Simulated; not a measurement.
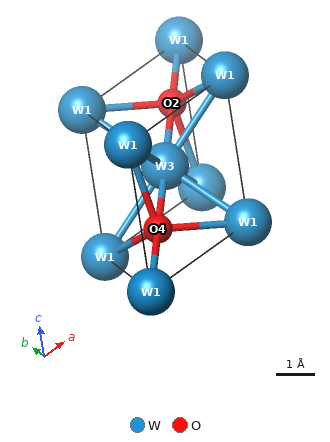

Fig. 1: The structure as given in the input (ball-and-stick view of the reduced cell, seen slightly off an axis; atoms are numbered from 1 in the order of the input). An atom can appear more than once, as a periodic image. Near neighbours in the periodic cell (some may lie outside the picture): W has 8 O at 2.52 Å and 6 W at 2.91 Å; O has 8 W at 2.52 Å.

# WO: single-point calculation (part 1 of 2)

System: WO (4 atoms in the cell).
Method: DFT r2SCAN+U, scalar-relativistic, plane waves, PAW, Ueff = 6.2 eV on W d, spin-polarised.

The structure was built on a prototype by a generator; it need not be a known phase. It belongs to a series of runs on one base structure; here: antiferromagnetic, doubled cell, propagation vector (1/2, 1/2, 1/2). Figures and captions count atoms from 1; the log counts them from 0 in places.

### The input
```yaml
crystal:
  lattice:
    - [2.9145613536, 0.0, 2.9145613536]
    - [0.0, 2.9145613536, 2.9145613536]
    - [0.0, 0.0, 5.8291227072]
  atoms:
    - { symbol: W, position: [0.0, 0.0, 0.0], spin: 1.0 }
    - { symbol: O, position: [0.5, 0.5, 0.75] }
    - { symbol: W, position: [0.0, 0.0, 0.5], spin: -1.0 }
    - { symbol: O, position: [0.5, 0.5, 0.25] }
basis:
  ecutwfc: 500
kpoints:
  mp_grid: { grid: [14, 14, 7] }
hamiltonian:
  xc: r2scan
  hubbard: { sites: [{ species: W, l: d, u_eff: 6.2 }] }
scf:
  occupations: { method: gaussian, width: 0.1 }
output:
  forces: true
  stress: true
  eigenvalues: true
  populations: true
  write_density: true
  write_potential: true
  elf: true
  volumetric_format: npy
magnetization:
  spin_polarized: true
```

Run on 1 thread of Oxide Virtual Turin-like (Zen 5), 32 GiB of memory available, shared host.

Run as:
```bash
dft run input.yaml --threads 1 --pin off --max-ram 2560MiB --backend cpu --events-out ev --progress --plain --runs-dir out
```

### Output
```
W: projections on atomic orbitals take those of the free atom [Kr 4d10 4f14] 5s2 5p6 5d4 6s2, of charge +0.00 (hamiltonian.pseudopotentials.projection_atoms); the dataset's partial waves leave at most 6.5e-5 of an orbital's norm unspanned inside its sphere
O: projections on atomic orbitals take those of the free atom [He] 2s2 2p4, of charge +0.00 (hamiltonian.pseudopotentials.projection_atoms); the dataset's partial waves leave at most 1.9e-8 of an orbital's norm unspanned inside its sphere
Engine: dft, x86_64-unknown-linux-gnu
Pseudopotentials: kind: paw
Pseudopotential: W, paw, valence charge 14, recommended cutoff 500 eV (meta_gga), W.paw
Pseudopotential: O, paw, valence charge 6, recommended cutoff 500 eV (meta_gga), O.paw
Functional definition: r2SCAN
  parameter k0 = 0.174
  parameter k1 = 0.065
  parameter a1 = 4.9479
  exchange = r2scan_x(k0 = k0, k1 = k1, a1 = a1)
  correlation = r2scan_c
Crystal: 4 atoms, lattice volume = 49.516 Å³
Basis set: ecut = 500 eV, 1243 PW (Γ), exchange–correlation on 128×128×180 points (64 copies of the dense FFT grid, shifted against one another)
Bands: 26, of which v1, the nominal top of the filled ones, is band 20 counted from 1 (19 counted from 0)
Symmetry: 48 space group operations
Space group: Fm-3m (ITA 225), of the structure as read, at distance tolerance 3.7e-5 Å
Magnetic group: BNS 225.121 (UNI 1623), of the structure as read, at distance tolerance 3.7e-5 Å
k-points: 60 of 1372
Non-local potential: W, projectors of the file, l = 0: 3, l = 1: 2, l = 2: 2, l = 3: 1
Non-local potential: O, projectors of the file, l = 0: 2, l = 1: 2, l = 2: 1
PAW form: soft (Blöchl's): semilocal exchange-correlation on the pseudo side does not see the compensation charge
PAW frozen core: W, regenerated for the run's functional (the file was generated under x = pbe(κ = 0.804, μ = 0.2195149727645171), c = pbe(β = 0.06672455060314922))
PAW frozen core: O, regenerated for the run's functional (the file was generated under x = pbe(κ = 0.804, μ = 0.2195149727645171), c = pbe(β = 0.06672455060314922))
PAW one-centre angular grid: W, 590 points (default); XC on 160 Gauss nodes
PAW one-centre angular grid: O, 302 points (default); XC on 160 Gauss nodes
Initial density: superposition of atomic densities (chi_scale 0.1, normalization cell, long waves kept (reshape's long-wave potential 0.00 eV rms))
Starting moments: Σ|m| = 2 μB on 2 of 4 sites
Starting magnetic order: antiferromagnet; a translation exchanges its spin sublattices: spin-degenerate at every k-point
Initial wavefunctions: pseudopotential atomic-orbital guess
Functional: x = r2scan, c = r2scan; τ floored in thin density (d = 2e-4 eV/Å³)
the translation (0, 0, 0.5) carries every atom to within crystal.symmetry.tolerance of an atom of its element with the starting moment reversed, but both spin channels are solved: the dense FFT box has an odd point count along it
iter 1 solved again at ethr=1.69e-3 eV; its pass at ethr=3.10e-3 eV (dr2=6.76e-1 eV) is discarded
SCF iter   1: F=—  HF=-21908.856946 eV  |F-HF|=—  |Δ(HF+E_count)|=         —  Δρ=3.52e-2 (↑3.52e-2 ↓3.52e-2)  dr2=6.76e-1  dr2_τ=6.60e-2  dr2_m=2.75e-1  M=-0.000 μB ∫|m|=3.033 μB  β_m=1.00  ethr=1.69e-3  ⟨swp⟩=1.0  Hψ=16951  notcnv=0
preconditioner: auto → Kerker (q_TF=auto, 2.633 Å⁻¹)  [metal: Δε(μ)=0.030 eV  Ē_g=8.959 eV  σ=0.100 eV  W_gap=0.17  n_scr=14 (ndim 8)  ℏωp=25.9 eV  f_vac=0.000  D(μ)=4.39/eV (n_scr^D=58)]
spin=Collinear: Kerker preconditioning applied to the charge; magnetization (m = ρ↑ − ρ↓) channel mixes plain (no charge-response kernel on spin).
SCF iter   2: F=—  HF=-21910.361147 eV  |F-HF|=—  |Δ(HF+E_count)|=    1.50e0  Δρ=2.32e-2 (↑2.32e-2 ↓2.32e-2)  dr2=1.71e-1  dr2_τ=2.13e-2  dr2_m=1.57e-1  M=0.000 μB ∫|m|=4.131 μB  β_m=1.00  ethr=1.69e-3  ⟨swp⟩=2.4  Hψ=6368  notcnv=0  defer=10  κ⁻¹=1.0e0(r=1)
SCF iter   3: F=—  HF=-21911.362771 eV  |F-HF|=—  |Δ(HF+E_count)|=    1.00e0  Δρ=1.99e-2 (↑1.99e-2 ↓1.99e-2)  dr2=1.17e-1  dr2_τ=1.93e-2  dr2_m=1.41e-1  M=0.000 μB ∫|m|=5.134 μB  β_m=1.00  ethr=4.28e-4  ⟨swp⟩=2.6  Hψ=6371  notcnv=0  defer=100  κ⁻¹=5.2e-2(r=2)
SCF iter   4: F=—  HF=-21912.289672 eV  |F-HF|=—  |Δ(HF+E_count)|=   9.27e-1  Δρ=1.45e-2 (↑1.45e-2 ↓1.45e-2)  dr2=1.18e-1  dr2_τ=8.64e-3  dr2_m=6.26e-2  M=0.000 μB ∫|m|=5.800 μB  β_m=1.00  ethr=2.91e-4  ⟨swp⟩=3.1  Hψ=6358  notcnv=0  defer=110  κ⁻¹=9.2e-4(r=3)
SCF iter   5: F=—  HF=-21912.992240 eV  |F-HF|=—  |Δ(HF+E_count)|=   7.03e-1  Δρ=1.18e-2 (↑1.18e-2 ↓1.18e-2)  dr2=1.56e-1  dr2_τ=4.20e-3  dr2_m=2.35e-2  M=0.000 μB ∫|m|=6.182 μB  β_m=1.00  ethr=2.91e-4  ⟨swp⟩=2.7  Hψ=5922  notcnv=0  defer=136  κ⁻¹=8.0e-4(r=4)
SCF iter   6: F=—  HF=-21913.456011 eV  |F-HF|=—  |Δ(HF+E_count)|=   4.64e-1  Δρ=6.96e-3 (↑6.95e-3 ↓6.96e-3)  dr2=6.65e-2  dr2_τ=1.33e-3  dr2_m=8.06e-3  M=-0.000 μB ∫|m|=6.407 μB  β_m=1.00  ethr=2.91e-4  ⟨swp⟩=2.1  Hψ=5740  notcnv=0  defer=146  κ⁻¹=2.0e-5(r=5)
SCF iter   7: F=—  HF=-21913.780563 eV  |F-HF|=—  |Δ(HF+E_count)|=   3.25e-1  Δρ=9.90e-3 (↑9.90e-3 ↓9.90e-3)  dr2=1.65e-1  dr2_τ=1.66e-3  dr2_m=7.92e-3  M=-0.000 μB ∫|m|=6.569 μB  β_m=1.00  ethr=1.66e-4  ⟨swp⟩=2.7  Hψ=6421  notcnv=0  defer=152  κ⁻¹=1.3e-6(r=6)
SCF iter   8: F=—  HF=-21913.989652 eV  |F-HF|=—  |Δ(HF+E_count)|=   2.09e-1  Δρ=1.28e-2 (↑1.28e-2 ↓1.28e-2)  dr2=3.23e-1  dr2_τ=2.48e-3  dr2_m=8.14e-3  M=-0.000 μB ∫|m|=6.697 μB  β_m=1.00  ethr=1.66e-4  ⟨swp⟩=2.3  Hψ=4838  notcnv=0  defer=154  κ⁻¹=7.9e-7(r=7)
SCF iter   9: F=—  HF=-21914.085942 eV  |F-HF|=—  |Δ(HF+E_count)|=   9.63e-2  Δρ=1.14e-2 (↑1.14e-2 ↓1.14e-2)  dr2=2.71e-1  dr2_τ=1.46e-3  dr2_m=4.51e-3  M=-0.000 μB ∫|m|=6.767 μB  β_m=1.00  ethr=1.66e-4  ⟨swp⟩=1.4  Hψ=3928  notcnv=0  defer=154  κ⁻¹=1.6e-7(r=8)
SCF iter  10: F=—  HF=-21914.197624 eV  |F-HF|=—  |Δ(HF+E_count)|=   1.12e-1  Δρ=1.54e-2 (↑1.54e-2 ↓1.54e-2)  dr2=4.89e-1  dr2_τ=2.92e-3  dr2_m=8.05e-3  M=-0.000 μB ∫|m|=6.840 μB  β_m=1.00  ethr=1.66e-4  ⟨swp⟩=3.0  Hψ=5856  notcnv=0  defer=154  κ⁻¹=4.0e-7(r=8)
SCF iter  11: F=—  HF=-21914.154633 eV  |F-HF|=—  |Δ(HF+E_count)|=   4.30e-2  Δρ=6.73e-3 (↑6.72e-3 ↓6.73e-3)  dr2=1.00e-1  dr2_τ=1.76e-3  dr2_m=6.77e-4  M=-0.001 μB ∫|m|=6.836 μB  β_m=1.00  ethr=1.66e-4  ⟨swp⟩=2.1  Hψ=6146  notcnv=0  defer=156  κ⁻¹=7.1e-7(r=8)
SCF iter  12: F=—  HF=-21914.185289 eV  |F-HF|=—  |Δ(HF+E_count)|=   3.07e-2  Δρ=7.79e-3 (↑7.78e-3 ↓7.79e-3)  dr2=1.26e-1  dr2_τ=6.72e-4  dr2_m=1.82e-3  M=-0.001 μB ∫|m|=6.870 μB  β_m=1.00  ethr=1.66e-4  ⟨swp⟩=1.1  Hψ=3660  notcnv=0  defer=152  κ⁻¹=7.5e-7(r=8)
SCF iter  13: F=—  HF=-21914.183832 eV  |F-HF|=—  |Δ(HF+E_count)|=   1.46e-3  Δρ=5.02e-3 (↑5.02e-3 ↓5.02e-3)  dr2=5.50e-2  dr2_τ=4.21e-4  dr2_m=4.75e-4  M=-0.001 μB ∫|m|=6.877 μB  β_m=1.00  ethr=1.66e-4  ⟨swp⟩=2.8  Hψ=5190  notcnv=0  defer=154  κ⁻¹=8.5e-7(r=8)
SCF iter  14: F=—  HF=-21914.183833 eV  |F-HF|=—  |Δ(HF+E_count)|=   8.92e-7  Δρ=8.12e-4 (↑8.12e-4 ↓8.10e-4)  dr2=1.16e-3  dr2_τ=3.60e-4  dr2_m=8.23e-5  M=-0.000 μB ∫|m|=6.870 μB  β_m=0.36  ethr=1.37e-4  ⟨swp⟩=2.0  Hψ=5686  notcnv=0  defer=154
Mixer restart at iter 14: flushing history
spin-set hold released at iteration 14 (site moments contracting): the magnetisation degrees of freedom join the quasi-Newton model from the next iteration; the mixer history was flushed
SCF iter  15: F=—  HF=-21914.187754 eV  |F-HF|=—  |Δ(HF+E_count)|=   3.92e-3  Δρ=6.35e-4 (↑6.35e-4 ↓6.33e-4)  dr2=6.69e-4  dr2_τ=5.95e-6  dr2_m=3.97e-5  M=-0.000 μB ∫|m|=6.878 μB  β_m=0.32  ethr=2.89e-6  ⟨swp⟩=1.9  Hψ=3970  notcnv=0  defer=156  κ⁻¹=1.0e0(r=1)
SCF iter  16: F=—  HF=-21914.191921 eV  |F-HF|=—  |Δ(HF+E_count)|=   4.17e-3  Δρ=4.44e-4 (↑4.44e-4 ↓4.39e-4)  dr2=2.17e-4  dr2_τ=4.45e-6  dr2_m=3.21e-5  M=-0.000 μB ∫|m|=6.894 μB  β_m=0.30  ethr=1.67e-6  ⟨swp⟩=2.3  Hψ=5175  notcnv=0  defer=156  κ⁻¹=1.3e-1(r=2)
SCF iter  17: F=—  HF=-21914.192716 eV  |F-HF|=—  |Δ(HF+E_count)|=   7.95e-4  Δρ=3.26e-4 (↑3.26e-4 ↓3.21e-4)  dr2=5.46e-5  dr2_τ=8.67e-7  dr2_m=3.04e-5  M=-0.000 μB ∫|m|=6.905 μB  β_m=0.30  ethr=5.42e-7  ⟨swp⟩=2.5  Hψ=5316  notcnv=0  defer=156  κ⁻¹=5.1e-3(r=3)
SCF iter  18: F=—  HF=-21914.192785 eV  |F-HF|=—  |Δ(HF+E_count)|=   6.89e-5  Δρ=1.44e-4 (↑1.44e-4 ↓1.41e-4)  dr2=1.49e-5  dr2_τ=2.73e-7  dr2_m=4.55e-6  M=0.000 μB ∫|m|=6.907 μB  β_m=0.30  ethr=1.36e-7  ⟨swp⟩=2.3  Hψ=4953  notcnv=0  defer=154  κ⁻¹=1.5e-3(r=4)
SCF iter  19: F=—  HF=-21914.192803 eV  |F-HF|=—  |Δ(HF+E_count)|=   1.85e-5  Δρ=4.67e-5 (↑4.58e-5 ↓4.67e-5)  dr2=2.56e-6  dr2_τ=5.58e-8  dr2_m=9.65e-8  M=0.000 μB ∫|m|=6.908 μB  β_m=0.33  ethr=3.73e-8  ⟨swp⟩=2.0  Hψ=5125  notcnv=0  defer=154  κ⁻¹=5.4e-4(r=5)
SCF iter  20: F=—  HF=-21914.192805 eV  |F-HF|=—  |Δ(HF+E_count)|=   1.81e-6  Δρ=2.81e-5 (↑2.78e-5 ↓2.81e-5)  dr2=2.87e-7  dr2_τ=9.38e-9  dr2_m=2.36e-7  M=0.000 μB ∫|m|=6.908 μB  β_m=0.64  ethr=6.39e-9  ⟨swp⟩=2.0  Hψ=5076  notcnv=0  defer=154  κ⁻¹=1.7e-5(r=6)
SCF iter  21: F=-21914.192806 eV  HF=-21914.192806 eV  |F-HF|=2.08e-8  |Δ(HF+E_count)|=   7.64e-7  Δρ=5.64e-6 (↑5.64e-6 ↓5.32e-6)  dr2=2.25e-8  dr2_τ=1.14e-9  dr2_m=1.39e-9  M=0.000 μB ∫|m|=6.908 μB  ethr=2.50e-10  ⟨swp⟩=13.1  Hψ=22535  notcnv=0
SCF 1 converged in 21 iterations: F = -21914.192806 eV  dr2 = 2.25e-8
  greatest PAW one-centre occupation: 1.000 electrons in one spin orbital (limit 2), on the W atom at site 2 (counted from 0), in its partial waves of l = 0
Symmetry: 16 space group operations
k-points: 144 of 1372
Initial density: read from a saved state, or passed on in memory by an earlier SCF of this step, an earlier step, the calling program or the single point that the run made first
Starting moments: Σ|m| = 2 μB on 2 of 4 sites; this step starts from the density that it was given
Initial wavefunctions: those read from a saved state, or passed on in memory by an earlier step or the calling program
the translation (0, 0, 0.5) carries every atom to within crystal.symmetry.tolerance of an atom of its element with the starting moment reversed, but both spin channels are solved: the run starts from a saved state that isn't shown to keep it, or this solve from the single point that its walk made first
iter 1 solved again at ethr=5.62e-11 eV; its pass at ethr=2.50e-6 eV (dr2=2.25e-8 eV) is discarded
```

Cost: the r2SCAN+U single point behind this (4 atoms in its input) took 11 min on one thread of virtual AMD Turin (Zen 5). The machine was shared, and the program was a development build.
